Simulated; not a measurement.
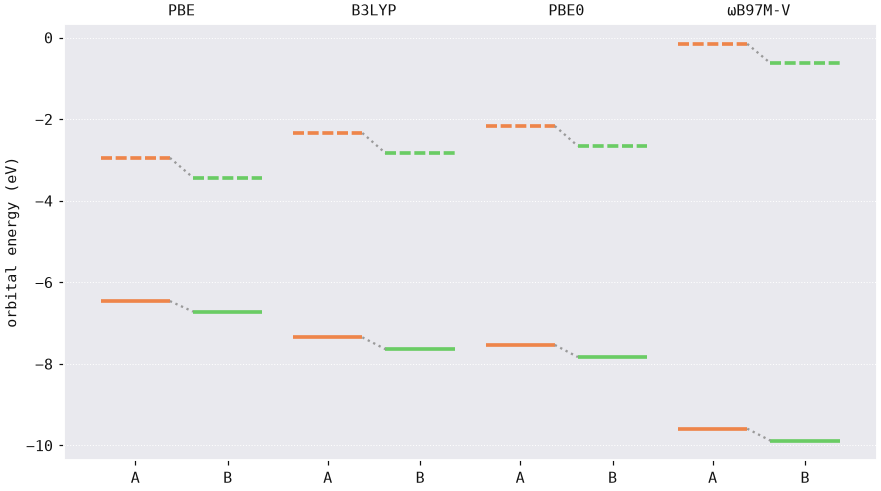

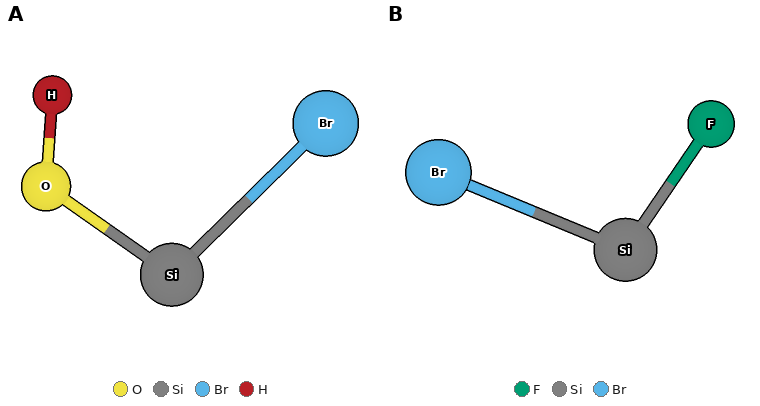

One change: A, SiHOBr (SMILES O[Si]Br), becomes B, SiBrF (SMILES F[Si]Br). OH on Si is replaced by F. HOMO (solid) and LUMO (dashed) computed in def2-TZVPP at PBE0-D4/def2-TZVP geometries, both minima by their frequencies, gas phase.

**What does the change do to HOMO and LUMO?**

PBE: the HOMO falls by 0.26 eV, the LUMO falls by 0.48 eV, and the separation goes from 3.51 to 3.29 eV. B3LYP: the HOMO falls by 0.29 eV, the LUMO falls by 0.49 eV, and the separation goes from 5.01 to 4.81 eV. PBE0: the HOMO falls by 0.30 eV, the LUMO falls by 0.49 eV, and the separation goes from 5.37 to 5.17 eV. ωB97M-V: the HOMO falls by 0.29 eV, the LUMO falls by 0.47 eV, and the separation goes from 9.44 to 9.26 eV.

**Do the functionals agree on the effect?**

They agree on the direction for both levels; the HOMO shift lies between −0.30 and −0.26 eV and the LUMO shift between −0.49 and −0.47 eV, while the separations themselves differ by up to 6.0 eV between functionals.
